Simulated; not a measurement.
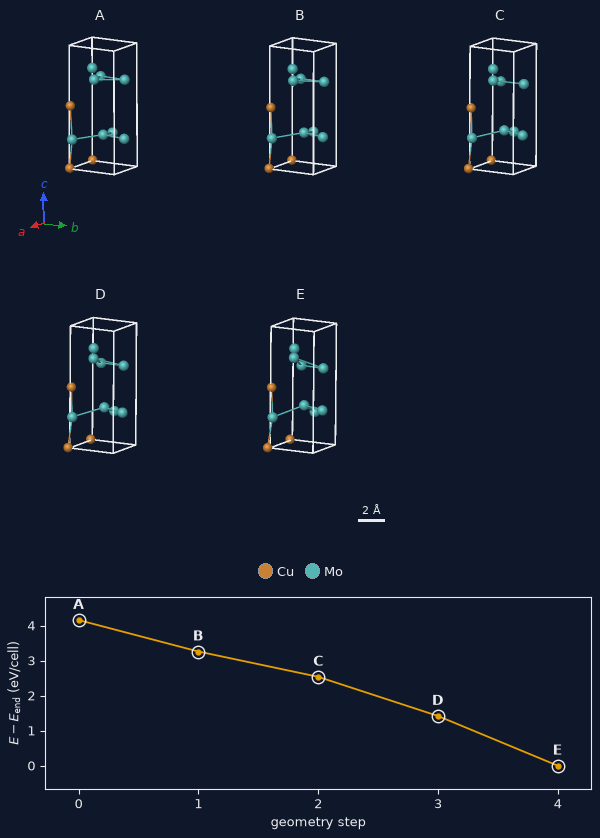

Frames of a relaxation of a crystal of CuMo4 (a generated structure, set up in P1) (coarse preliminary run), marked on the history of the run. The picture is a ball-and-stick view of the cell of the calculation, reduced to other axes, seen slightly off an axis. Lengths and directions refer to the drawn axes.

The calculation used DFT PBE, scalar-relativistic, plane waves, PAW. Settings: plane-wave cutoff 420 eV; k-point mesh 6 × 6 × 2; occupations gaussian; smearing width 0.2 eV; no spin polarisation; cell and atoms relaxed; force threshold 0.025 eV/Å; at most 60 steps.

Describe the path.

Answer. The run was cut off at its time limit before the relaxation converged, so the last structure is only a point on the way. The atom that moves furthest relative to the cell is a Mo atom (0.73 Å along [−1 0 −3]). Largest moves by element: Mo 0.73 Å, Cu 0.21 Å. The volume changes by −4.8 %, with a 5.122 → 5.126 Å (+0.1 %), b 5.144 → 5.046 Å (−1.9 %), c 9.690 → 9.539 Å (−1.6 %), α 89.2° → 88.1°, β 89.5° → 89.7°, γ 62.9° → 61.3°. Some distances before and after: Mo–Mo 2.614 → 3.028 Å, Cu–Mo 2.661 → 2.329 Å, Mo–Mo 2.806 → 2.561 Å, Mo–Mo 2.746 → 2.529 Å. Bond angles that change, for instance: Mo–Mo–Mo 166.6° → 134.4°, Mo–Mo–Mo 171.1° → 140.6°, Mo–Mo–Mo 169.9° → 140.3°. The space group stays P1 (No. 1). After 4 geometry steps the energy has fallen by 4.156 eV per cell of the calculation. The largest force component goes from 2.7 to 1.8 eV/Å. Pressure: 2.02 GPa at the start and −0.65 GPa at the end. From step 0 to 1: a Mo atom moves most (0.19 Å), volume −0.9 %, energy −0.898 eV per cell of the calculation. From step 1 to 2: a Mo atom moves most (0.19 Å), volume −0.5 %, energy −0.722 eV per cell of the calculation. From step 2 to 3: Mo atoms move most (0.19 Å), volume −1.4 %, energy −1.118 eV per cell of the calculation. From step 3 to 4: a Mo atom moves most (0.19 Å), volume −2.1 %, energy −1.419 eV per cell of the calculation.

```json
{"step": "0", "E − E(0), meV/atom": "0.00", "largest force component, eV/Å": "2.6938", "pressure, GPa": "2.02", "volume, Å³/atom": "22.731"}
{"step": "1", "E − E(0), meV/atom": "-89.79", "largest force component, eV/Å": "0.8488", "pressure, GPa": "1.06", "volume, Å³/atom": "22.530"}
{"step": "2", "E − E(0), meV/atom": "-161.97", "largest force component, eV/Å": "1.3550", "pressure, GPa": "0.08", "volume, Å³/atom": "22.417"}
{"step": "3", "E − E(0), meV/atom": "-273.74", "largest force component, eV/Å": "1.6157", "pressure, GPa": "-0.55", "volume, Å³/atom": "22.111"}
{"step": "4", "E − E(0), meV/atom": "-415.60", "largest force component, eV/Å": "1.8094", "pressure, GPa": "-0.65", "volume, Å³/atom": "21.636"}
```

Timing: the PBE cell relaxation behind this (10 atoms in its input) was stopped at its time limit after 9.7 min of wall time on one thread of AMD EPYC 7R43 (Zen 3), with a peak memory of 0.89 GiB. The command was `dft run input.yaml --threads 1 --pin off --max-ram 2560MiB --backend cpu --events-out ev --progress --plain --runs-dir out`. The host was shared, so the time is rough. The program was a development build.
